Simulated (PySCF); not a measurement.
# One shape, several levels: quartet N2H

Aim: a comparison of 6 runs (U-wB97X/def2-TZVPPD, UB2PLYP/def2-TZVPPD, UBHLYP/def2-TZVPPD, UBLYP/def2-TZVPPD, UM06-2X/def2-TZVPPD, UPBE0/def2-TZVPPD) of quartet N2H. 

The results are computed with PySCF 2.14.0.

2 further runs of the same task are left out: 1 that didn't finish, 1 set aside as unsound or not needed.

## (1) The system as given

N2H: 3 atoms, total charge 0, spin state quartet. As SMILES of the parent species, `[N]=N`. The coordinates come from a PBE0-D4/def2-TZVP relaxation. That shape belongs to the parent species and isn't relaxed for this state.

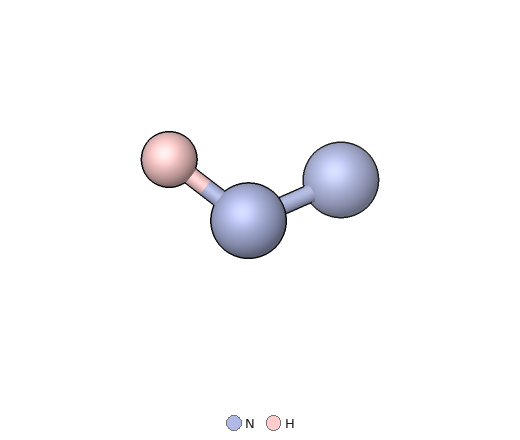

The structure, seen from a chosen angle (nitrogen light blue, hydrogen pink).

## (2) The energy at U-wB97X/def2-TZVPPD (run 1)

File run.py:

```python
from pyscf import gto, dft

system = gto.M(
    atom=[
    ('N', (0.710530, -0.606720, 0.326180)),
    ('N', (-0.268660, -0.217710, -0.170100)),
    ('H', (-0.441870, 0.824430, -0.156080)),
],
    charge=0,
    max_memory=1860,
    basis='def2-tzvppd',
    verbose=3,
    spin=3,
)

ks = dft.UKS(system, xc='wb97x')
ks.conv_tol = 1e-10
ks.grids.level = 5
ks.kernel()
if not ks.converged:
    ks = ks.newton().run(ks.mo_coeff, ks.mo_occ)

etot = ks.e_tot
print(f'total energy: {etot:.8f} hartree')
```

On the command line:

```sh
$ OMP_NUM_THREADS=1 python run.py
```

Output:

```text
WARN: HOMO -0.0426944686168014 >= LUMO -0.41593276249964

converged SCF energy = -109.820337155998  <S^2> = 3.7602641  2S+1 = 4.0051288
total energy: -109.82033716 hartree
```

Run time: 21 s. Hardware: 1 thread of Arm Neoverse V2, shared host; peak memory 0.44 GiB.

## (3) The energy at UB2PLYP/def2-TZVPPD (run 2)

File run.py:

```python
from pyscf import gto, dft, mp

system = gto.M(
    atom='N 0.710530 -0.606720 0.326180; N -0.268660 -0.217710 -0.170100; H -0.441870 0.824430 -0.156080',
    verbose=3,
    basis='def2-tzvppd',
    max_memory=1860,
    spin=3,
)

ks = dft.UKS(system)
ks.xc = '0.53*HF + 0.47*B88, 0.73*LYP'
ks.conv_tol = 1e-10
ks.grids.level = 5
ks.kernel()
if not ks.converged:
    ks = ks.newton().run(ks.mo_coeff, ks.mo_occ)

pt = mp.MP2(ks, frozen=2).run()
e_final = ks.e_tot + 0.27 * pt.e_corr
print('PT2 part  %.8f' % (0.27 * pt.e_corr))
print(f'total energy: {e_final:.8f} hartree')
```

On the command line:

```sh
$ OMP_NUM_THREADS=1 python run.py
```

Output:

```text
WARN: HOMO -0.0419210934938121 >= LUMO -0.407006476877315

converged SCF energy = -109.662854174634  <S^2> = 3.7642923  2S+1 = 4.0071398
E(UMP2) = -110.05254494552  E_corr = -0.389690770886324
E(SCS-UMP2) = -110.039459752499  E_corr = -0.376605577865162
PT2 part  -0.10521651
total energy: -109.76807068 hartree
```

Run time: 17 s. Hardware: 1 thread of Arm Neoverse V2, shared host; peak memory 0.44 GiB.

## (4) The energy at UBHLYP/def2-TZVPPD (run 3)

File geometry.xyz:

```xyz
3

N      0.710530    -0.606720     0.326180
N     -0.268660    -0.217710    -0.170100
H     -0.441870     0.824430    -0.156080
```

File calc.py:

```python
from pyscf import gto, dft

system = gto.Mole()
system.atom = 'geometry.xyz'
system.spin = 3
system.basis = 'def2-tzvppd'
system.charge = 0
system.max_memory = 1860
system.verbose = 4
system.build()

mf = dft.UKS(system)
mf.xc = 'bhandhlyp'
mf.conv_tol = 1e-10
mf.grids.level = 5
mf.kernel()
if not mf.converged:
    mf = mf.newton().run(mf.mo_coeff, mf.mo_occ)

e_final = mf.e_tot
print('E = %.10f Eh' % e_final)
```

On the command line:

```sh
$ OMP_NUM_THREADS=1 python calc.py
```

Output:

```text
PySCF version 2.14.0

[... 52 lines left out ...]
WARN: HOMO -0.0541844609621123 >= LUMO -0.415651815126691
[... 62 lines left out ...]
converged SCF energy = -109.797014356492  <S^2> = 3.7629847  2S+1 = 4.0064871
E = -109.7970143565 Eh
```

It took 16 s on 1 thread of Arm Neoverse V2, shared host; peak memory 0.44 GiB.

Runs 4 to 5 aren't shown in full; the table further down has their settings and results.

## (5) The energy at UPBE0/def2-TZVPPD (run 6)

File job.py:

```python
from pyscf import gto, dft

system = gto.Mole()
system.atom = 'N 0.710530 -0.606720 0.326180; N -0.268660 -0.217710 -0.170100; H -0.441870 0.824430 -0.156080'
system.basis = 'def2-tzvppd'
system.verbose = 4
system.spin = 3
system.max_memory = 1860
system.build()

mf = dft.UKS(system, xc='pbe0')
mf.grids.level = 5
mf.conv_tol = 1e-10
mf.kernel()
if not mf.converged:
    mf = mf.newton().run(mf.mo_coeff, mf.mo_occ)

etot = mf.e_tot
print(f'total energy: {etot:.8f} hartree')
```

On the command line:

```sh
$ OMP_NUM_THREADS=1 python job.py
```

Output:

```text
PySCF version 2.14.0

[... 63 lines left out ...]
[... the frontier-level lines of each cycle are left out ...]
[... 17 lines left out ...]
[... 17 lines left out ...]
[... 17 lines left out ...]
[... 1 line left out ...]
cycle= 12 E= -109.731914084598  delta_E= -1.51e-10  |g|= 2.72e-06  |ddm|= 2.59e-05


cycle= 13 E= -109.731914084609  delta_E= -1.13e-11  |g|= 6.66e-07  |ddm|= 9.44e-06


Extra cycle  E= -109.731914084609  delta_E= -5.68e-14  |g|= 8.35e-07  |ddm|= 1.02e-06
converged SCF energy = -109.731914084609  <S^2> = 3.7584663  2S+1 = 4.0042309
total energy: -109.73191408 hartree
```

It took 14 s on 1 thread of Arm Neoverse V2, shared host; peak memory 0.44 GiB.

## (6) All runs side by side

```csv
run,level,frozen core orbitals,energy (Eh),dipole moment (D),HOMO energy (eV),LUMO energy (eV),wall time
1,U-wB97X/def2-TZVPPD,–,-109.820337,1.32,-7.35,-4.69,21 s
2,UB2PLYP/def2-TZVPPD,2,-109.768071,1.57,-6.52,-5.03,17 s
3,UBHLYP/def2-TZVPPD,–,-109.797014,1.54,-6.48,-5.59,16 s
4,UBLYP/def2-TZVPPD,–,-109.836307,1.08,-3.17,–,13 s
5,UM06-2X/def2-TZVPPD,–,-109.801813,1.08,-6.43,-5.85,39 s
6,UPBE0/def2-TZVPPD,–,-109.731914,1.20,-4.90,–,14 s
```

## (7) Results

```
                                 quantity          value
                      run 6: total energy  -109.73191 Eh
                     run 6: dipole moment         1.20 D
run 6: HOMO energy (highest over α and β)       -4.90 eV
                              run 6: ⟨S²⟩          3.758
```

In words: The dipole moment (its size) runs from 1.08 D (UM06-2X/def2-TZVPPD) to 1.57 D (UB2PLYP/def2-TZVPPD). A double hybrid's value is that of its SCF part. Totals of different functionals can't be ranked against each other. All runs together took 2 min, the longest 39 s.
